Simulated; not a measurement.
# Co13Si7: melt and quench

This session takes Co13Si7 and sets out to make an amorphous cell by melting and quenching in short dynamics.

Method: DFT PBE, scalar-relativistic, plane waves, PAW.

## 1. The system as given

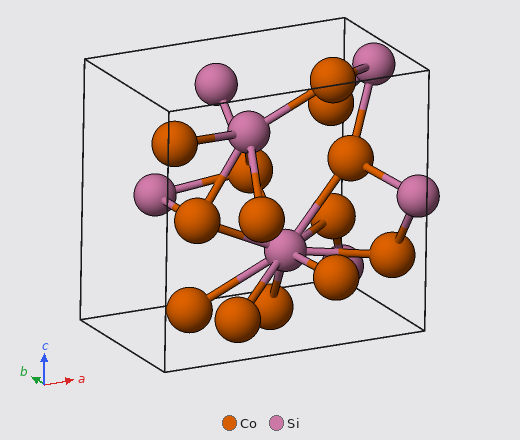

Start, viewed slightly off an axis; cobalt orange, silicon pink. Each atom of the cell is drawn once.

It is the last frame of an earlier stage of the same melt, run at 300 K.

Its coordinates follow in the input file.

## 2. Relaxation without symmetry, coarse mesh

Cell and atoms move without symmetry, on a coarse mesh with loose thresholds.

Input file input.yaml:

```yaml
crystal:
  lattice:
    - [6.493951, 0.010582, 0.271078]
    - [0.010582, 6.201858, -0.160602]
    - [0.271078, -0.160602, 6.352022]
  atoms:
    - { symbol: Co, position: [0.6425914589, 0.0020936126, 0.2342517081], spin: 3.0 }
    - { symbol: Co, position: [0.3000968665, 0.1053014155, 0.1053987744], spin: 3.0 }
    - { symbol: Co, position: [0.5168084136, 0.6532253248, 0.5345137147], spin: 3.0 }
    - { symbol: Co, position: [0.6020994343, 0.646795112, 0.9977640231], spin: 3.0 }
    - { symbol: Co, position: [0.6889123159, 0.2197358134, 0.9401257376], spin: 3.0 }
    - { symbol: Co, position: [0.2398673966, 0.4899265441, 0.0749807268], spin: 3.0 }
    - { symbol: Co, position: [0.9471214863, 0.2762025078, 0.2169872151], spin: 3.0 }
    - { symbol: Co, position: [0.8456012904, 0.6749587849, 0.3014522099], spin: 3.0 }
    - { symbol: Co, position: [0.0693977183, 0.1790042052, 0.8019431089], spin: 3.0 }
    - { symbol: Co, position: [0.8233212384, 0.4059801424, 0.5815973924], spin: 3.0 }
    - { symbol: Co, position: [0.217727596, 0.3493133906, 0.4489410587], spin: 3.0 }
    - { symbol: Co, position: [0.8740015371, 0.8017880909, 0.7058782166], spin: 3.0 }
    - { symbol: Co, position: [0.3527292587, 0.0052680875, 0.5017866612], spin: 3.0 }
    - { symbol: Si, position: [0.9627378875, 0.9055713357, 0.0448284943] }
    - { symbol: Si, position: [0.9736575096, 0.0636939559, 0.4812758317] }
    - { symbol: Si, position: [0.1654097745, 0.6903199101, 0.4880198767] }
    - { symbol: Si, position: [0.9419003362, 0.5139148101, 0.9018539147] }
    - { symbol: Si, position: [0.4090696318, 0.3461290673, 0.7591469253] }
    - { symbol: Si, position: [0.4742053493, 0.9347692887, 0.8134894429] }
    - { symbol: Si, position: [0.5699385625, 0.3808182696, 0.2734745209] }
  symmetry: { detect: false }
basis:
  ecutwfc: 420
kpoints:
  mp_grid: { grid: [2, 2, 2], shift: [0.5, 0.5, 0.5] }
hamiltonian:
  xc: pbe
scf:
  occupations: { method: gaussian, width: 0.1 }
  lower_state_search: "off"
output:
  forces: true
  stress: true
  eigenvalues: true
  populations: true
magnetization:
  spin_polarized: true
relax:
  adjacent_minimum: "off"
  f_tol: 0.04
  max_steps: 70
  cell: { stress_tol: 0.3 }
```

Started as:

```
> dft run input.yaml --threads 2 --pin off --max-ram 5120MiB --backend cpu --events-out ev --progress --plain --runs-dir out
```

The log of the run:

```text
Warning: RAYON_NUM_THREADS=2 ignored (pool sized by the plan → 2); use --threads N
Engine: dft, x86_64-unknown-linux-gnu
Pseudopotentials: kind: paw
Pseudopotential: Co, paw, valence charge 17, recommended cutoff 420 eV (normal), Co.paw
Pseudopotential: Si, paw, valence charge 4, recommended cutoff 420 eV (normal), Si.paw
Functional definition: PBE
  parameter kappa = 0.804
  parameter beta = 0.06672455060314922
  exchange = pbe_x(kappa = kappa, mu = beta*pi^2/3)
  correlation = pbe_c(beta = beta)
Crystal: 20 atoms, lattice volume = 255.200 Å³
Basis set: ecut = 420 eV, 4987 PW (Γ), exchange–correlation on 90×90×90 points (8 copies of the dense FFT grid, shifted against one another)
Bands: 173, of which v1, the nominal top of the filled ones, is band 125 counted from 1 (124 counted from 0)
Symmetry: 1 space group operations
k-points: 4 of 8 (time reversal used)
Non-local potential: Co, projectors of the file, l = 0: 3, l = 1: 2, l = 2: 3, l = 3: 1
Non-local potential: Si, projectors of the file, l = 0: 2, l = 1: 2, l = 2: 2
PAW form: soft (Blöchl's): semilocal exchange-correlation on the pseudo side does not see the compensation charge
PAW one-centre angular grid: Co, 590 points (default); XC on 64 Gauss nodes
PAW one-centre angular grid: Si, 110 points (default); XC on 64 Gauss nodes
Initial density: superposition of atomic densities (chi_scale 0.1, normalization cell)
Starting moments: Σ|m| = 39 μB on 13 of 20 sites
Initial wavefunctions: pseudopotential atomic-orbital guess
Functional: x = pbe(κ = 0.804, μ = 0.2195149727645171), c = pbe(β = 0.06672455060314922)
SCF iter   1: F=—  HF=-71089.110281 eV  |F-HF|=—  |Δ(HF+E_count)|=         —  Δρ=1.47e-1 (↑1.03e-1 ↓1.47e-1)  dr2=2.17e1  dr2_m=3.47e1  M=19.943 μB ∫|m|=22.594 μB  β_m=0.30  ethr=3.10e-3  ⟨swp⟩=5.9  Hψ=5132  notcnv=0  defer=14
preconditioner: auto → Kerker (q_TF=auto, 2.717 Å⁻¹)  [metal: Δε(μ)=0.050 eV  Ē_g=8.638 eV  σ=0.100 eV  W_gap=0.27  n_scr=82 (ndim 8)  ℏωp=28.0 eV  f_vac=0.000  D(μ)=19.85/eV (n_scr^D=232)]
spin=Collinear: Kerker preconditioning applied to the charge; magnetization (m = ρ↑ − ρ↓) channel mixes plain (no charge-response kernel on spin).
SCF iter   2: F=—  HF=-71088.862849 eV  |F-HF|=—  |Δ(HF+E_count)|=   2.47e-1  Δρ=1.39e-1 (↑1.26e-1 ↓1.39e-1)  dr2=2.85e1  dr2_m=3.34e1  M=20.118 μB ∫|m|=23.311 μB  β_m=0.30  ethr=3.10e-3  ⟨swp⟩=2.5  Hψ=2260  notcnv=0  defer=216
SCF iter   3: F=—  HF=-71088.259921 eV  |F-HF|=—  |Δ(HF+E_count)|=   6.03e-1  Δρ=1.31e-1 (↑1.19e-1 ↓1.31e-1)  dr2=1.83e1  dr2_m=3.35e1  M=20.249 μB ∫|m|=23.879 μB  β_m=0.30  ethr=3.10e-3  ⟨swp⟩=2.1  Hψ=1725  notcnv=0  defer=216
Mixer restart at iter 3: flushing history
spin-set hold released at iteration 3 (the charge has settled, or the pull on large starting moments outlasts its swing): the magnetisation degrees of freedom join the quasi-Newton model from the next iteration; the mixer history was flushed
SCF iter   4: F=—  HF=-71091.202739 eV  |F-HF|=—  |Δ(HF+E_count)|=    2.94e0  Δρ=1.47e-1 (↑9.83e-2 ↓1.47e-1)  dr2=4.95e1  dr2_m=2.40e1  M=19.220 μB ∫|m|=22.363 μB  β_m=0.39  ethr=3.10e-3  ⟨swp⟩=2.6  Hψ=1962  notcnv=0  defer=216
SCF iter   5: F=—  HF=-71098.201440 eV  |F-HF|=—  |Δ(HF+E_count)|=    7.00e0  Δρ=2.32e-1 (↑9.89e-2 ↓2.32e-1)  dr2=1.96e2  dr2_m=2.87e1  M=17.934 μB ∫|m|=20.982 μB  β_m=0.06  ethr=3.10e-3  ⟨swp⟩=3.2  Hψ=2674  notcnv=0  defer=215  recentre
SCF iter   6: F=—  HF=-71090.557511 eV  |F-HF|=—  |Δ(HF+E_count)|=    7.64e0  Δρ=7.78e-2 (↑7.54e-2 ↓7.78e-2)  dr2=4.95e0  dr2_m=1.30e1  M=18.606 μB ∫|m|=21.761 μB  β_m=0.14  ethr=3.10e-3  ⟨swp⟩=2.9  Hψ=2599  notcnv=0  defer=217
SCF iter   7: F=—  HF=-71092.223640 eV  |F-HF|=—  |Δ(HF+E_count)|=    1.67e0  Δρ=3.14e-2 (↑2.89e-2 ↓3.14e-2)  dr2=1.07e0  dr2_m=1.95e0  M=14.518 μB ∫|m|=17.438 μB  β_m=0.16  ethr=1.99e-3  ⟨swp⟩=2.0  Hψ=1769  notcnv=0  defer=216
[... 35 lines left out ...]
SCF iter  43: F=—  HF=-71092.442225 eV  |F-HF|=—  |Δ(HF+E_count)|=   1.38e-6  Δρ=1.09e-4 (↑5.86e-5 ↓1.09e-4)  dr2=5.65e-5  dr2_m=4.56e-6  M=10.499 μB ∫|m|=12.223 μB  β_m=0.17  ethr=1.54e-8  ⟨swp⟩=1.1  Hψ=1165  notcnv=0  defer=220
SCF iter  44: F=—  HF=-71092.442224 eV  |F-HF|=—  |Δ(HF+E_count)|=   5.06e-7  Δρ=8.07e-5 (↑3.75e-5 ↓8.07e-5)  dr2=2.49e-5  dr2_m=3.10e-6  M=10.495 μB ∫|m|=12.219 μB  β_m=0.14  ethr=1.54e-8  ⟨swp⟩=1.0  Hψ=1164  notcnv=0  defer=220
SCF iter  45: F=—  HF=-71092.442225 eV  |F-HF|=—  |Δ(HF+E_count)|=   2.70e-7  Δρ=3.17e-5 (↑1.72e-5 ↓3.17e-5)  dr2=3.52e-6  dr2_m=6.44e-7  M=10.492 μB ∫|m|=12.216 μB  β_m=0.21  ethr=9.99e-9  ⟨swp⟩=1.0  Hψ=1164  notcnv=0  defer=220
SCF iter  46: F=—  HF=-71092.442225 eV  |F-HF|=—  |Δ(HF+E_count)|=   1.33e-7  Δρ=3.24e-5 (↑1.65e-5 ↓3.24e-5)  dr2=4.60e-6  dr2_m=5.24e-7  M=10.491 μB ∫|m|=12.215 μB  β_m=0.21  ethr=1.41e-9  ⟨swp⟩=1.0  Hψ=1164  notcnv=0  defer=220
SCF iter  47: F=—  HF=-71092.442225 eV  |F-HF|=—  |Δ(HF+E_count)|=   3.90e-8  Δρ=2.22e-5 (↑1.48e-5 ↓2.22e-5)  dr2=2.17e-6  dr2_m=3.55e-7  M=10.490 μB ∫|m|=12.215 μB  β_m=0.35  ethr=1.41e-9  ⟨swp⟩=1.0  Hψ=1164  notcnv=0  defer=220
SCF iter  48: F=—  HF=-71092.442225 eV  |F-HF|=—  |Δ(HF+E_count)|=   1.53e-8  Δρ=2.22e-5 (↑8.93e-6 ↓2.22e-5)  dr2=1.70e-6  dr2_m=1.97e-7  M=10.490 μB ∫|m|=12.214 μB  β_m=0.37  ethr=8.73e-10  ⟨swp⟩=1.0  Hψ=1164  notcnv=0  defer=220
SCF iter  49: F=—  HF=-71092.442225 eV  |F-HF|=—  |Δ(HF+E_count)|=   3.70e-8  Δρ=2.12e-5 (↑9.85e-6 ↓2.12e-5)  dr2=1.78e-6  dr2_m=1.67e-7  M=10.490 μB ∫|m|=12.214 μB  β_m=0.36  ethr=6.82e-10  ⟨swp⟩=1.0  Hψ=1164  notcnv=0  defer=220
SCF iter  50: F=—  HF=-71092.442225 eV  |F-HF|=—  |Δ(HF+E_count)|=   8.26e-8  Δρ=2.40e-5 (↑1.34e-5 ↓2.40e-5)  dr2=2.83e-6  dr2_m=1.47e-7  M=10.490 μB ∫|m|=12.214 μB  β_m=0.27  ethr=6.82e-10  ⟨swp⟩=1.0  Hψ=1164  notcnv=0  defer=220
SCF iter  51: F=—  HF=-71092.442225 eV  |F-HF|=—  |Δ(HF+E_count)|=   7.21e-8  Δρ=1.15e-5 (↑4.63e-6 ↓1.15e-5)  dr2=4.10e-7  dr2_m=9.41e-8  M=10.489 μB ∫|m|=12.213 μB  β_m=0.38  ethr=6.82e-10  ⟨swp⟩=1.0  Hψ=1164  notcnv=0  defer=220
SCF iter  52: F=—  HF=-71092.442225 eV  |F-HF|=—  |Δ(HF+E_count)|=   1.19e-8  Δρ=1.22e-5 (↑9.42e-6 ↓1.22e-5)  dr2=8.24e-7  dr2_m=4.63e-8  M=10.489 μB ∫|m|=12.212 μB  β_m=0.34  ethr=1.65e-10  ⟨swp⟩=1.0  Hψ=1164  notcnv=0  defer=220
SCF iter  53: F=—  HF=-71092.442225 eV  |F-HF|=—  |Δ(HF+E_count)|=   1.69e-8  Δρ=1.62e-5 (↑5.05e-6 ↓1.62e-5)  dr2=1.04e-6  dr2_m=1.13e-7  M=10.489 μB ∫|m|=12.212 μB  β_m=0.30  ethr=1.65e-10  ⟨swp⟩=2.1  Hψ=1370  notcnv=0  defer=220
SCF iter  54: F=—  HF=-71092.442225 eV  |F-HF|=—  |Δ(HF+E_count)|=   9.52e-9  Δρ=1.81e-5 (↑5.20e-6 ↓1.81e-5)  dr2=1.29e-6  dr2_m=1.19e-7  M=10.488 μB ∫|m|=12.212 μB  β_m=0.22  ethr=1.65e-10  ⟨swp⟩=1.0  Hψ=1164  notcnv=0  defer=220
SCF iter  55: F=—  HF=-71092.442225 eV  |F-HF|=—  |Δ(HF+E_count)|=   1.78e-8  Δρ=8.06e-6 (↑3.51e-6 ↓8.06e-6)  dr2=2.59e-7  dr2_m=2.70e-8  M=10.488 μB ∫|m|=12.212 μB  β_m=0.17  ethr=1.65e-10  ⟨swp⟩=1.0  Hψ=1164  notcnv=0  defer=220
SCF iter  56: F=-71092.442225 eV  HF=-71092.442225 eV  |F-HF|=1.60e-8  |Δ(HF+E_count)|=   5.57e-9  Δρ=2.72e-6 (↑2.44e-6 ↓2.72e-6)  dr2=2.01e-8  dr2_m=1.06e-8  M=10.488 μB ∫|m|=12.212 μB  ethr=4.02e-11  ⟨swp⟩=9.0  Hψ=6053  notcnv=0
SCF 1 converged in 56 iterations: F = -71092.442225 eV  dr2 = 2.01e-8
relax step   1: F+E_penalty+E_count = -71092.44222471 eV  Δ(F+E_penalty+E_count) = +0.000e0 eV  max|allowed force component| = 9.241e-1 eV/Å  Δτ_max = 0.0000 Å  P = -10.844 GPa  Ω = 255.200 Å³  (56 SCF iters, dr2 threshold 1.00e-7 eV, accepted)
[... 43 lines left out ...]
relax step   2: F+E_penalty+E_count = -71093.91691126 eV  Δ(F+E_penalty+E_count) = -1.475e0 eV  max|allowed force component| = 7.434e-1 eV/Å  Δτ_max = 0.1069 Å  P = -4.598 GPa  Ω = 240.669 Å³  energy of the carried Pulay correction = +9.456e-3 eV  (34 SCF iters, dr2 threshold 2.00e-6 eV, accepted)
[... 120 lines left out ...]
relax step   5: F+E_penalty+E_count = -71095.16390270 eV  Δ(F+E_penalty+E_count) = -2.470e-1 eV  max|allowed force component| = 3.316e-1 eV/Å  Δτ_max = 0.2000 Å  P = +1.360 GPa  Ω = 226.496 Å³  energy of the carried Pulay correction = +1.923e-2 eV  (32 SCF iters, dr2 threshold 2.00e-6 eV, accepted)
[... 113 lines left out ...]
relax step   8: F+E_penalty+E_count = -71095.72514487 eV  Δ(F+E_penalty+E_count) = -2.580e-1 eV  max|allowed force component| = 2.459e-1 eV/Å  Δτ_max = 0.2000 Å  P = -0.576 GPa  Ω = 225.602 Å³  energy of the carried Pulay correction = +1.987e-2 eV  (33 SCF iters, dr2 threshold 2.00e-6 eV, accepted)
[... 5 lines left out ...]
spin=Collinear: Kerker preconditioning applied to the charge; magnetization (m = ρ↑ − ρ↓) channel mixes plain (no charge-response kernel on spin).
[... 32 lines left out ...]
```

It took 17 min on 2 threads of Intel Xeon at 2.50GHz (Skylake/Cascade Lake), shared host.

Relaxation path:

| step | energy from step 1 (eV/cell) | largest force component (eV/Å) | pressure (GPa) | volume (Å³) |
| --- | --- | --- | --- | --- |
| 1 | 0.0000 | 0.9241 | -10.84 | 255.20 |
| 2 | -1.4747 | 0.7434 | -4.60 | 240.67 |
| 3 | -2.1808 | 0.3854 | -2.27 | 234.23 |
| 4 | -2.4747 | 0.3911 | 2.08 | 227.09 |
| 5 | -2.7217 | 0.3316 | 1.36 | 226.50 |
| 6 | -2.9475 | 0.3432 | 0.09 | 226.97 |
| 7 | -3.0250 | 0.7087 | -0.35 | 226.96 |
| 8 | -3.2829 | 0.2459 | -0.58 | 225.60 |

Step 1 is the start. The job hit its time limit at 8 steps, unconverged.

| input's cell | before | last step | change |
| --- | --- | --- | --- |
| a (Å) | 6.500 | 6.150 | -5.4 % |
| b (Å) | 6.204 | 6.033 | -2.8 % |
| c (Å) | 6.360 | 6.147 | -3.4 % |
| α (°) | 92.92 | 94.38 | +1.46° |
| β (°) | 85.17 | 85.62 | +0.45° |
| γ (°) | 89.87 | 95.94 | +6.07° |
| volume (Å³/atom) | 12.76 | 11.28 | -11.6 % |

Largest move: Co13, 0.77 Å, apart from the change of the cell.

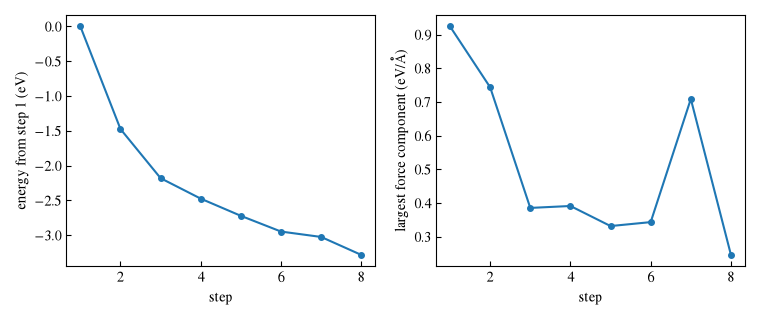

How energy and force went from step to step.

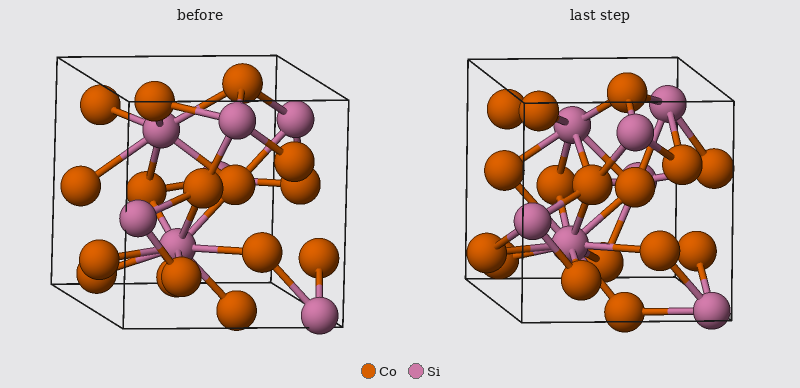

Before and after, at one scale, seen slightly off an axis. One cell is drawn; atoms on the faces stand again on the opposite ones.

(Part 1 of 2 ends here.)
